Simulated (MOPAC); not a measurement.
**Si2NH6 (SMILES [SiH3][N][SiH3]): PM6-DH2X (COSMO thf)**

What is the vertical electron affinity of Si2NH6 at PM6-DH2X (COSMO thf)? 

The calculation is run with MOPAC 23.2.5.

5 further runs of the same task are left out: 3 that didn't finish, 2 set aside as unsound or not needed.

**1. The structure to begin with**

The species is Si2NH6 (9 atoms), meant as a doublet with charge 0. As SMILES, `[SiH3][N][SiH3]`. The shape is that of a PBE0-D4/def2-TZVP optimisation.

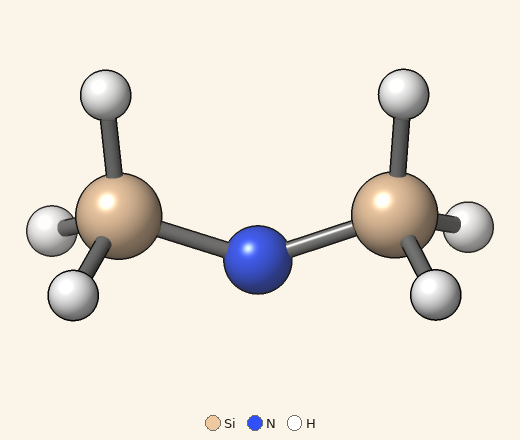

Viewed from a chosen angle; silicon light orange, nitrogen blue, hydrogen white.

**2. A single-point energy at PM6-DH2X (COSMO thf)**

mol.mop reads:

```
PM6-DH2X 1SCF BONDS EPS=7.43 MULLIK DOUBLET AUX(PRECISION=9) THREADS=1
H6NSi2 charge 0

Si    0.000000  0    0.000000  0    0.000000  0   0   0   0
N     1.720374  1    0.000000  0    0.000000  0   1   0   0
Si    1.720425  1  137.839030  1    0.000000  0   2   1   0
H     1.490366  1  115.285070  1   16.105990  1   1   2   3
H     1.489836  1  108.962110  1  118.356440  1   1   4   2
H     1.486238  1  109.498130  1 -119.051540  1   1   5   4
H     1.489735  1  105.597710  1  105.156160  1   3   2   1
H     1.490341  1  108.965710  1  124.448390  1   3   7   2
H     1.486408  1  109.502190  1  119.044580  1   3   7   8
```

Run with:

```bash
$ mopac mol.mop
```

mol.out:

```text
MOPAC v23.2.5
PM6-DH2X CALCULATION RESULTS

 *  PM6-DH2X   - CORRECT DISPERSION, HALOGEN AND HYDROGEN BOND TERMS USING PM6-DH2X
 *  DOUBLET    - SPIN STATE DEFINED AS A DOUBLET
 *  EPS=7.43   - USE COSMO IMPLICIT SOLVATION MODEL
 *  1SCF       - DO 1 SCF AND THEN STOP
 *  THREADS=1  - MULTI-THREADING NOT USED
 *  AUX        - OUTPUT AUXILIARY INFORMATION
 *  BONDS      - FINAL BOND-ORDER MATRIX TO BE PRINTED
 *  MULLIK     - THE MULLIKEN ANALYSIS TO BE PERFORMED
PM6-DH2X 1SCF BONDS EPS=7.43 MULLIK DOUBLET AUX(PRECISION=9) THREADS=1
 H6NSi2 charge 0

  ATOM    CHEMICAL      BOND LENGTH      BOND ANGLE     TWIST ANGLE
 NUMBER    SYMBOL       (ANGSTROMS)      (DEGREES)       (DEGREES)
   (I)                     NA:I           NB:NA:I       NC:NB:NA:I       NA    NB    NC
     1      Si          0.00000000       0.0000000       0.0000000        0     0     0
     2       N          1.72037400  *    0.0000000       0.0000000        1     0     0
     3      Si          1.72042500  *  137.8390300  *    0.0000000        2     1     0
     4       H          1.49036600  *  115.2850700  *   16.1059900  *     1     2     3
     5       H          1.48983600  *  108.9621100  *  118.3564400  *     1     4     2
     6       H          1.48623800  *  109.4981300  * -119.0515400  *     1     5     4
     7       H          1.48973500  *  105.5977100  *  105.1561600  *     3     2     1
     8       H          1.49034100  *  108.9657100  *  124.4483900  *     3     7     2
     9       H          1.48640800  *  109.5021900  *  119.0445800  *     3     7     8

          CARTESIAN COORDINATES

    NO.       ATOM           X           Y           Z

     1        Si          0.0000      0.0000      0.0000
     2         N          1.7204      0.0000      0.0000
     3        Si          2.9957      1.1548      0.0000
     4         H         -0.6366      1.2947     -0.3738
     5         H         -0.3983     -0.3512      1.3920
     6         H         -0.4721     -1.0565     -0.9326
     7         H          3.5444      1.1456      1.3850
     8         H          2.5958      2.5463     -0.3533
     9         H          4.0422      0.6976     -0.9514

           Empirical Formula: H6 N Si2  =     9 atoms

      MOLECULAR POINT GROUP   :   Cs

 DOUBLET STATE CALCULATION

          UHF CALCULATION, NO. OF ALPHA ELECTRONS =   10
                           NO. OF BETA  ELECTRONS =    9

          *********************************************
          *                                           *
          *                 WARNING                   *
          *                                           *
          *********************************************

          Dispersion parameters missing for Silicon

          *********************************************
          *                                           *
          *              END OF WARNING               *
          *                                           *
          *********************************************

 -------------------------------------------------------------------------------
 PM6-DH2X 1SCF BONDS EPS=7.43 MULLIK DOUBLET AUX(PRECISION=9) THREADS=1
 H6NSi2 charge 0

     1SCF WAS SPECIFIED, SO BFGS WAS NOT USED
     SCF FIELD WAS ACHIEVED

                              PM6-DH2X CALCULATION

          FINAL HEAT OF FORMATION =         27.56411 KCAL/MOL =     115.32824 KJ/MOL
          VAN DER WAALS AREA      =        130.08 SQUARE ANGSTROMS

          DIELECTRIC ENERGY       =         -0.06147 EV
          COSMO AREA              =        130.08 SQUARE ANGSTROMS
          COSMO VOLUME            =        122.71 CUBIC ANGSTROMS

          IONIZATION POTENTIAL    =         10.250592 EV
          ALPHA SOMO LUMO (EV)    =        -10.852 -0.215
          BETA  SOMO LUMO (EV)    =        -10.251 -2.884
          NO. OF ALPHA ELECTRONS  =         10
          NO. OF BETA  ELECTRONS  =          9
          MOLECULAR WEIGHT        =         76.2251         POINT GROUP:  Cs

          MOLECULAR DIMENSIONS (Angstroms)

            Atom       Atom       Distance
            H     7    H     6     5.13350
            H     9    H     5     4.25372
            N     2    H     8     2.08333

          SCF CALCULATIONS        =          2

          WALL-CLOCK TIME         =      0.012 SECONDS
          COMPUTATION TIME        =      0.009 SECONDS

  ATOM    CHEMICAL      BOND LENGTH      BOND ANGLE     TWIST ANGLE
 NUMBER    SYMBOL       (ANGSTROMS)      (DEGREES)       (DEGREES)
   (I)                     NA:I           NB:NA:I       NC:NB:NA:I       NA    NB    NC
     1      Si          0.00000000       0.0000000       0.0000000        0     0     0
     2       N          1.72037400  *    0.0000000       0.0000000        1     0     0
     3      Si          1.72042500  *  137.8390300  *    0.0000000        2     1     0
     4       H          1.49036600  *  115.2850700  *   16.1059900  *     1     2     3
     5       H          1.48983600  *  108.9621100  *  118.3564400  *     1     4     2
     6       H          1.48623800  *  109.4981300  * -119.0515400  *     1     5     4
     7       H          1.48973500  *  105.5977100  *  105.1561600  *     3     2     1
     8       H          1.49034100  *  108.9657100  *  124.4483900  *     3     7     2
     9       H          1.48640800  *  109.5021900  *  119.0445800  *     3     7     8

                             CARTESIAN COORDINATES

   1   Si        0.000000000     0.000000000     0.000000000
   2    N        1.720374000     0.000000000     0.000000000
   3   Si        2.995659679     1.154776436     0.000000000
   4    H       -0.636568502     1.294687518    -0.373838984
   5    H       -0.398317495    -0.351190335     1.391984134
   6    H       -0.472144420    -1.056520885    -0.932602091
   7    H        3.544386659     1.145556541     1.384963561
   8    H        2.595849975     2.546330233    -0.353336278
   9    H        4.042165998     0.697613301    -0.951438456

           Empirical Formula: H6 N Si2  =     9 atoms

      MOLECULAR POINT GROUP   :   Cs

          ALPHA EIGENVALUES
 -28.92886 -19.27376 -17.13342 -14.06107 -13.15611 -12.90805 -11.49590 -11.28094
 -11.03798 -10.85249  -0.21520  -0.01627   0.80305   0.87810   0.97648   1.00279
   1.35794   1.42315   1.80060   2.35861   2.59856   3.33542   4.31928   4.46554
   4.51247   4.54925   4.61741   4.86186

           BETA EIGENVALUES
 -26.90738 -19.08099 -16.82336 -12.56451 -12.44789 -11.94462 -11.21694 -11.18252
 -10.25059  -2.88414  -0.05099   0.03153   0.85000   0.89692   0.96455   1.00377
   1.34955   1.44607   2.04637   2.84839   3.44935   3.50292   4.47249   4.50015
   4.57786   4.63080   4.70166   5.17867

              NET ATOMIC CHARGES AND DIPOLE CONTRIBUTIONS

  ATOM NO.   TYPE          CHARGE      No. of ELECS.   s-Pop       p-Pop       d-Pop
    1         Si           0.285901        3.7141     1.17277     1.78703     0.75430
    2          N          -0.524296        5.5243     1.65606     3.86823
    3         Si           0.285749        3.7143     1.17279     1.78704     0.75442
    4          H          -0.018500        1.0185     1.01850
    5          H           0.001923        0.9981     0.99808
    6          H          -0.007066        1.0071     1.00707
    7          H           0.001571        0.9984     0.99843
    8          H          -0.018597        1.0186     1.01860
    9          H          -0.006684        1.0067     1.00668
 DIPOLE           X         Y         Z       TOTAL
 POINT-CHG.    -0.487     1.261     0.150     1.360
 HYBRID         0.014    -0.043    -0.269     0.273
 SUM           -0.472     1.218    -0.119     1.312

          ATOMIC ORBITAL ELECTRON POPULATIONS

     Atom    s        px        py        pz      x^2-y^2     xz        z^2       yz        xy
    1 Si   1.17277   0.37151   0.70258   0.71294   0.14490   0.09884   0.15662   0.12769   0.22625
    2  N   1.65606   1.36521   1.54957   0.95345
    3 Si   1.17279   0.48862   0.58516   0.71327   0.23325   0.17125   0.15595   0.05641   0.13755
    4  H   1.01850
    5  H   0.99808
    6  H   1.00707
    7  H   0.99843
    8  H   1.01860
    9  H   1.00668

                    (SZ)    =    0.500000
                    (S**2)  =    0.762042

          ATOMIC ORBITAL SPIN POPULATIONS

    Atom   Total    s     px     py     pz   x^2-y^2  xz     z^2    yz     xy
         Atomic
    1 Si -0.0275 -0.010 -0.026 -0.007 -0.029 -0.006  0.060 -0.000  0.004 -0.014
    2  N  0.9438  0.036  0.048  0.054  0.807
    3 Si -0.0275 -0.010 -0.018 -0.015 -0.029 -0.014  0.055 -0.001  0.009 -0.006
    4  H -0.0032 -0.003
    5  H  0.0386  0.039
    6  H  0.0203  0.020
    7  H  0.0379  0.038
    8  H -0.0034 -0.003
    9  H  0.0210  0.021

          BONDING CONTRIBUTION OF EACH ALPHA M.O.

  0.5625  0.8315  0.8250  0.5657  0.9434  0.7829  1.0352  1.0354  0.9015  0.8307
 -0.1884 -0.0923 -0.0519 -0.0552 -0.0424 -0.0262 -0.1305 -0.1592 -0.5494 -0.3015
 -0.5795 -1.0477 -0.8055 -0.9042 -0.9034 -0.9119 -0.9082 -0.6566

          BONDING CONTRIBUTION OF EACH BETA  M.O.

  0.6513  0.8526  0.8409  1.0015  0.9265  1.1128  1.0539  1.0521  0.7970 -0.1463
 -0.1488 -0.0908 -0.0336 -0.0485 -0.0532 -0.0228 -0.1909 -0.0402 -0.6407 -0.6781
 -0.0778 -1.0427 -0.8186 -0.9023 -0.8791 -0.8869 -0.8820 -0.7052

            (VALENCIES)   BOND ORDERS

     1 Si     (4.117)     2  N 1.090     4  H 0.965     6  H 0.957     5  H 0.946     3 Si 0.076

     2  N     (3.067)     1 Si 1.090     3 Si 1.090     4  H 0.012     8  H 0.012     5  H 0.012     7  H 0.012

     3 Si     (4.117)     2  N 1.090     8  H 0.965     9  H 0.957     7  H 0.947     1 Si 0.076

     4  H     (1.000)     1 Si 0.965     2  N 0.012

     5  H     (1.000)     1 Si 0.946     2  N 0.012

     6  H     (1.000)     1 Si 0.957

     7  H     (1.000)     3 Si 0.947     2  N 0.012

     8  H     (1.000)     3 Si 0.965     2  N 0.012

     9  H     (1.000)     3 Si 0.957

           MULLIKEN POPULATION ANALYSIS

        MULLIKEN POPULATIONS AND CHARGES

      NO.  ATOM   POPULATION      CHARGE
        1   Si     3.533966      0.466034
        2    N     5.813783     -0.813783
        3   Si     3.534144      0.465856
        4    H     1.030971     -0.030971
        5    H     1.009512     -0.009512
        6    H     1.018534     -0.018534
        7    H     1.009872     -0.009872
        8    H     1.031068     -0.031068
        9    H     1.018151     -0.018151

 *                    *
 * JOB ENDED NORMALLY *
 *                    *

 TOTAL JOB TIME:             0.02 SECONDS

 == MOPAC DONE ==
```

Run time: 0.04 s. Hardware: 1 thread of Intel Xeon 6975P-C (Granite Rapids), shared host.

(Continued in part 2 of 2.)
